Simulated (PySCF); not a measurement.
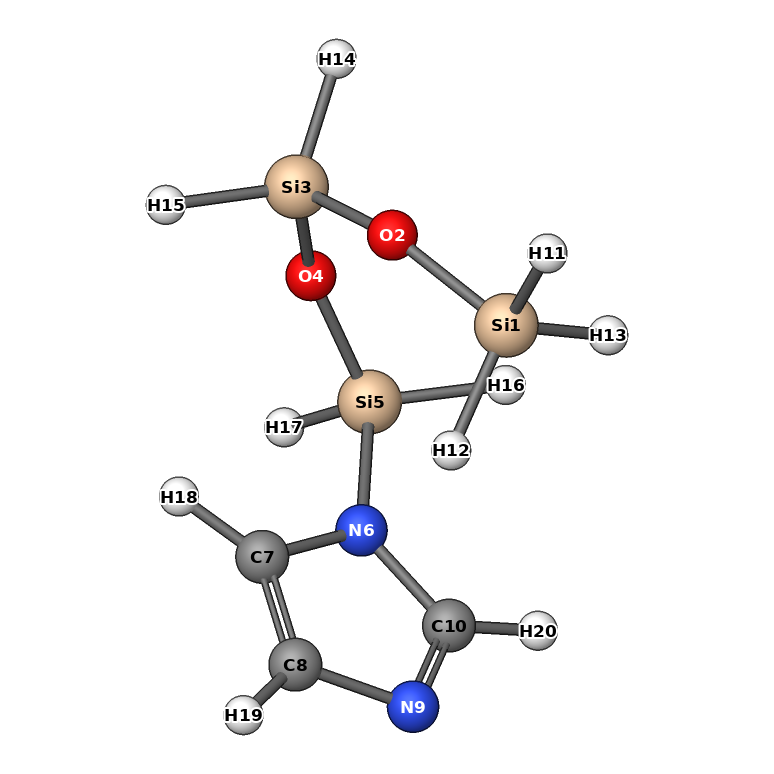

The questions are on isotropic NMR shieldings of the Si atoms. The geometry was computed by an optimisation with GFN2-xTB. No frequency run is at hand to confirm it as a minimum. Method: GIAO PBE0/pcSseg-1 NMR shielding, non-relativistic, gas phase (PySCF 2.14.0).

List the isotropic NMR shieldings of the Si atoms.

```tsv
atom	σ (ppm)
Si1	391.7
Si3	393.7
Si5	389.8
```

The geometry is semi-empirical. Around Si such bond lengths and angles can be off by a tenth of an ångström or more and by several degrees, and values that hang on the shape move with them.

Timing: the PBE0/pcSseg-1 NMR shielding run behind this (20 atoms in its input) needed 61 s (wall time) on one thread (processor not recorded).
